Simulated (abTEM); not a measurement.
# RbH along [110]: contrast against defocus

RbH in the cubic space group Fm3̄m, with a = 6.018 Å. Simulated picture (abTEM, multislice) for a parallel beam of 200 keV electrons through 17 Å of crystal, with a spherical aberration of −15 µm and a 35 mrad aperture. Underfocus counts as positive. On the right, the intensity at the marked columns in five pictures at separate settings of the focus.

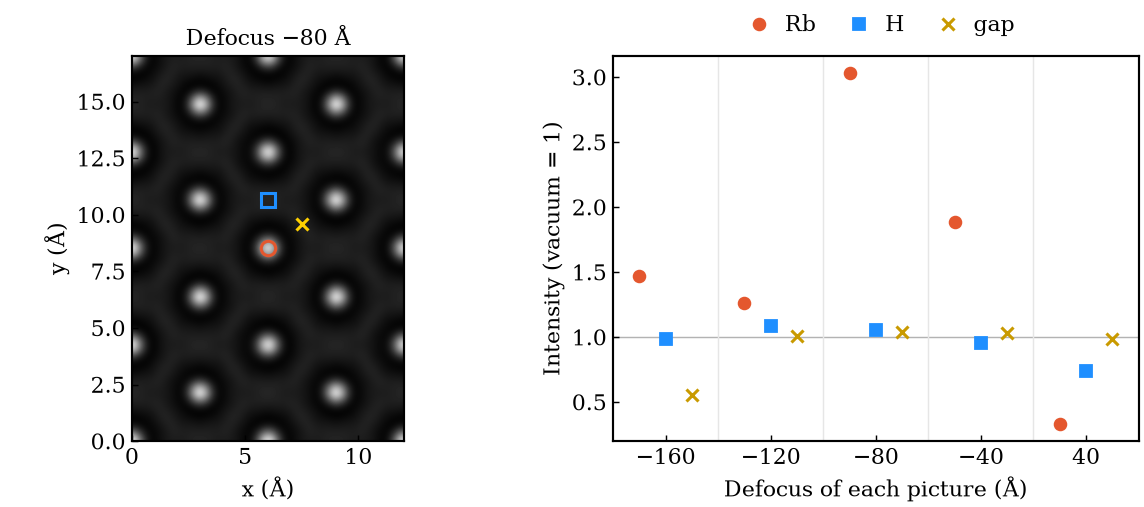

The Rb column is dark at a defocus of 40 Å (0.33 of the vacuum level) and bright at −80 Å (3.03). So a spot's brightness alone doesn't tell whether an atom sits there. In the picture shown, the darkest of these places is the gap between the columns (1.04) and the brightest the Rb column (3.03). Whether RbH takes this structure at room conditions isn't tested here.

Cost of the run (abTEM, HRTEM image, RbH): 14 s of wall time on 1 thread of Intel Xeon at 2.80GHz (Skylake/Cascade Lake), shared host.
